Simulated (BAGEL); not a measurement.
# HF/6-31G(d) (density fitting with cc-pvqz-jkfit, spherical functions) run of C6H6 (Benzvalene)

Aim: the energy change on altering one bond length of C6H6 (Benzvalene) at HF/6-31G* (density fitting with cc-pvqz-jkfit, spherical functions), from 2 runs. 

The calculation is run with BAGEL 1.2.2.

2 further runs of the same task are left out: 2 set aside as unsound or not needed.

### 1 The molecule

C6H6 has 12 atoms, charge 0, and is taken as a singlet. As SMILES, `C1=CC2C3C1C23`. Geometry: relaxed at PBE0-D4/def2-TZVP. This is one conformer, not always the lowest.

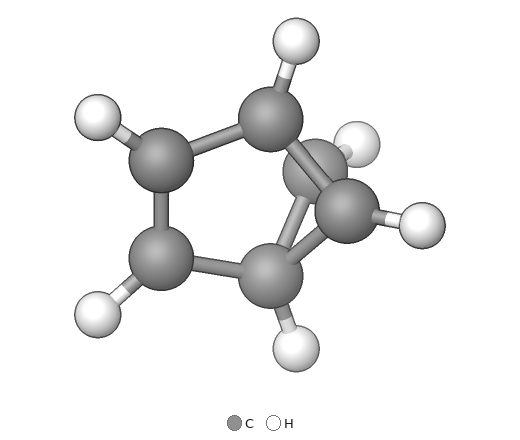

Viewed from a chosen angle; carbon grey, hydrogen white.

### 2 The energy at HF/6-31G(d) (density fitting with cc-pvqz-jkfit, spherical functions)

File input.json:

```json
{ "bagel": [

{
  "title": "molecule",
  "basis": "6-31gs.json",
  "df_basis": "cc-pvqz-jkfit",
  "angstrom": "true",
  "geometry": [
    { "atom": "C", "xyz": [   -0.524790,   -1.200480,   -0.595490 ] },
    { "atom": "C", "xyz": [   -0.082000,   -1.277450,    0.657690 ] },
    { "atom": "C", "xyz": [    0.395270,    0.103330,    1.000410 ] },
    { "atom": "C", "xyz": [    0.887780,    0.776570,   -0.265960 ] },
    { "atom": "C", "xyz": [   -0.314560,    0.226720,   -1.008650 ] },
    { "atom": "C", "xyz": [   -0.425830,    1.110400,    0.218640 ] },
    { "atom": "H", "xyz": [   -0.950080,   -1.977870,   -1.213180 ] },
    { "atom": "H", "xyz": [   -0.056260,   -2.133250,    1.316240 ] },
    { "atom": "H", "xyz": [    0.817850,    0.372370,    1.960410 ] },
    { "atom": "H", "xyz": [    1.761520,    1.350110,   -0.539440 ] },
    { "atom": "H", "xyz": [   -0.576140,    0.614680,   -1.985180 ] },
    { "atom": "H", "xyz": [   -0.932760,    2.034850,    0.454530 ] }
  ]
},
{
  "title": "hf"
},
{
  "title": "print",
  "file": "orbitals.molden",
  "orbitals": "true"
}

]}
```

The basis set 6-31G* is read from a file made from the Basis Set Exchange's data (not shown).

Launch:

```console
BAGEL_NUM_THREADS=1 BAGEL input.json > input.out
```

Output:

```text
* using 1 threads per process

  ===============================================================
  ===============================================================

  *** Geometry ***

  { "atom" : "C", "xyz" : [     -0.991709,     -2.268578,     -1.125313 ] },
  { "atom" : "C", "xyz" : [     -0.154958,     -2.414031,      1.242854 ] },
  { "atom" : "C", "xyz" : [      0.746952,      0.195265,      1.890501 ] },
  { "atom" : "C", "xyz" : [      1.677661,      1.467505,     -0.502592 ] },
  { "atom" : "C", "xyz" : [     -0.594432,      0.428439,     -1.906072 ] },
  { "atom" : "C", "xyz" : [     -0.804702,      2.098352,      0.413170 ] },
  { "atom" : "H", "xyz" : [     -1.795391,     -3.737633,     -2.292578 ] },
  { "atom" : "H", "xyz" : [     -0.106316,     -4.031258,      2.487333 ] },
  { "atom" : "H", "xyz" : [      1.545513,      0.703677,      3.704638 ] },
  { "atom" : "H", "xyz" : [      3.328790,      2.551338,     -1.019394 ] },
  { "atom" : "H", "xyz" : [     -1.088747,      1.161577,     -3.751447 ] },
  { "atom" : "H", "xyz" : [     -1.762661,      3.845309,      0.858937 ] },

  Number of auxiliary basis functions:      942

  Since a DF basis is specified, we compute 2- and 3-index integrals:
    o Being stored without compression. Storage requirement is 0.069 GB

  Number of basis functions:       96
  Number of electrons      :       42

    * METHOD: MOLECULE                             1.22

  *** RHF ***

  === Nuclear Repulsion ===
   215.3544894859

      * DIIS with orbital gradients will be used.

  === RHF iteration (6-31gs.json) ===
      0       -230.42636938          0.01442222           0.20
      1       -230.54820942          0.00618783           0.20
      2       -230.56722426          0.00191991           0.19
      3       -230.56941575          0.00023920           0.20
      4       -230.56946576          0.00007917           0.19
      5       -230.56947283          0.00001940           0.21
      6       -230.56947344          0.00000603           0.21
      7       -230.56947349          0.00000216           0.21
      8       -230.56947349          0.00000069           0.21
      9       -230.56947349          0.00000019           0.21
     10       -230.56947349          0.00000006           0.21
     11       -230.56947349          0.00000002           0.20
     12       -230.56947349          0.00000001           0.21
    * SCF iteration converged.

    * Permanent dipole moment:
           (   -0.080063,    -0.326369,     0.008242) a.u.

    * METHOD: HF                                   3.08

    * METHOD: PRINT                                0.02

  ===============================================================
```

Run time: 4.5 s. Hardware: 1 thread of Arm Neoverse V1, shared host; peak memory 0.23 GiB.

### 3 The distorted shape, same level

File input.json:

```json
{ "bagel": [

{
  "title": "molecule",
  "basis": "6-31gs.json",
  "df_basis": "cc-pvqz-jkfit",
  "angstrom": true,
  "geometry": [
    { "atom": "C", "xyz": [   -0.786946,   -1.372564,   -0.513435 ] },
    { "atom": "C", "xyz": [   -0.344156,   -1.449534,    0.739745 ] },
    { "atom": "C", "xyz": [    0.133114,   -0.068754,    1.082465 ] },
    { "atom": "C", "xyz": [    0.625624,    0.604486,   -0.183905 ] },
    { "atom": "C", "xyz": [   -0.576716,    0.054636,   -0.926595 ] },
    { "atom": "C", "xyz": [   -0.687986,    0.938316,    0.300695 ] },
    { "atom": "H", "xyz": [   -1.212236,   -2.149954,   -1.131125 ] },
    { "atom": "H", "xyz": [   -0.318416,   -2.305334,    1.398295 ] },
    { "atom": "H", "xyz": [    0.555694,    0.200286,    2.042465 ] },
    { "atom": "H", "xyz": [    1.761520,    1.350110,   -0.539440 ] },
    { "atom": "H", "xyz": [   -0.838296,    0.442596,   -1.903125 ] },
    { "atom": "H", "xyz": [   -1.194916,    1.862766,    0.536585 ] }
  ]
},
{
  "title": "hf"
},
{
  "title": "print",
  "file": "orbitals.molden",
  "orbitals": true
}

]}
```

The basis set 6-31G* is read from a file made from the Basis Set Exchange's data (not shown).

Launch:

```console
BAGEL_NUM_THREADS=1 BAGEL input.json > input.out
```

Output:

```text
* using 1 threads per process

  ===============================================================
  ===============================================================

  *** Geometry ***

  { "atom" : "C", "xyz" : [     -1.487112,     -2.593770,     -0.970252 ] },
  { "atom" : "C", "xyz" : [     -0.650361,     -2.739222,      1.397915 ] },
  { "atom" : "C", "xyz" : [      0.251549,     -0.129926,      2.045562 ] },
  { "atom" : "C", "xyz" : [      1.182258,      1.142313,     -0.347530 ] },
  { "atom" : "C", "xyz" : [     -1.089835,      0.103247,     -1.751011 ] },
  { "atom" : "C", "xyz" : [     -1.300105,      1.773160,      0.568231 ] },
  { "atom" : "H", "xyz" : [     -2.290794,     -4.062824,     -2.137516 ] },
  { "atom" : "H", "xyz" : [     -0.601719,     -4.356450,      2.642395 ] },
  { "atom" : "H", "xyz" : [      1.050109,      0.378486,      3.859699 ] },
  { "atom" : "H", "xyz" : [      3.328790,      2.551338,     -1.019394 ] },
  { "atom" : "H", "xyz" : [     -1.584150,      0.836385,     -3.596385 ] },
  { "atom" : "H", "xyz" : [     -2.258064,      3.520118,      1.013999 ] },

  Number of auxiliary basis functions:      942

  Since a DF basis is specified, we compute 2- and 3-index integrals:
    o Being stored without compression. Storage requirement is 0.069 GB

  Number of basis functions:       96
  Number of electrons      :       42

    * METHOD: MOLECULE                             1.19

  *** RHF ***

  === Nuclear Repulsion ===
   214.0286698444

      * DIIS with orbital gradients will be used.

  === RHF iteration (6-31gs.json) ===
      0       -230.37705565          0.01444557           0.22
      1       -230.50000073          0.00650423           0.21
      2       -230.52171783          0.00203922           0.21
      3       -230.52432948          0.00028822           0.21
      4       -230.52440772          0.00010516           0.21
      5       -230.52442052          0.00002597           0.21
      6       -230.52442159          0.00000995           0.21
      7       -230.52442170          0.00000298           0.21
      8       -230.52442171          0.00000105           0.21
      9       -230.52442171          0.00000034           0.21
     10       -230.52442171          0.00000013           0.21
     11       -230.52442171          0.00000006           0.21
     12       -230.52442171          0.00000002           0.20
     13       -230.52442171          0.00000001           0.21
    * SCF iteration converged.

    * Permanent dipole moment:
           (    0.048213,    -0.260321,    -0.033024) a.u.

    * METHOD: HF                                   3.35

    * METHOD: PRINT                                0.02

  ===============================================================
```

Run time: 4.8 s. Hardware: 1 thread of Arm Neoverse V1, shared host; peak memory 0.23 GiB.

### 4 Summary of results

At HF/6-31G* (density fitting with cc-pvqz-jkfit, spherical functions):

```
                                                          quantity          value
                                         first shape: total energy  -230.56947 Eh
                                        first shape: dipole moment         0.85 D
                                          first shape: HOMO energy       -8.43 eV
                                          first shape: LUMO energy        4.86 eV
                                        first shape: HOMO–LUMO gap       13.29 eV
                                     distorted shape: total energy  -230.52442 Eh
                                    distorted shape: dipole moment         0.68 D
                                      distorted shape: HOMO energy       -8.46 eV
                                      distorted shape: LUMO energy        4.79 eV
                                    distorted shape: HOMO–LUMO gap       13.25 eV
energy change with the C4–H10 bond stretched from 1.080 to 1.404 Å       1.226 eV
```

What this shows: With the C4–H10 bond stretched from 1.080 to 1.404 Å the energy rises by 1.23 eV (118 kJ/mol). The first shape isn't relaxed at this level, so the change isn't measured from a minimum.
